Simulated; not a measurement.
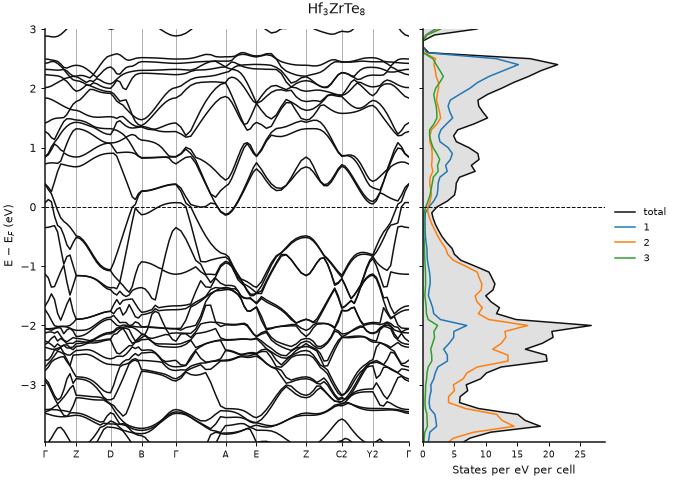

Band structure and density of states. Energies are counted from the Fermi level. The path runs straight from each named point to the next. The partial curves are projected on Löwdin-orthogonalised atomic shells.

Structure: Hf$_{3}$ZrTe$_{8}$, space group P2/m (No. 10), 12 atoms in the cell; a = 6.89 Å, b = 7.95 Å, c = 7.17 Å, α = 90.00°, β = 90.01°, γ = 90.00°.

Level of theory: DFT PBE, scalar-relativistic, plane waves, PAW, no spin polarisation, 6×6×6 k mesh, Gaussian smearing of 0.1 eV.

The numbered curves are projections. Which is which? The candidates: Hf 5d, Te 5p, Zr 4d.

Answer. 1 is Hf 5d; 2 is Te 5p; 3 is Zr 4d.

Is there a gap at the Fermi level?

Answer. A metal: 4 bands cross the Fermi level along this path.

The structure is an invented one, so it need not be a known or stable phase. Spin-orbit coupling is left out, which matters for Hf.

Time and hardware: the PBE single point behind this (12 atoms in its input) needed 4.9 min on 4 threads of Arm Neoverse V2, with a peak memory of 5.6 GiB. The host was shared with other jobs. The program was a development build.
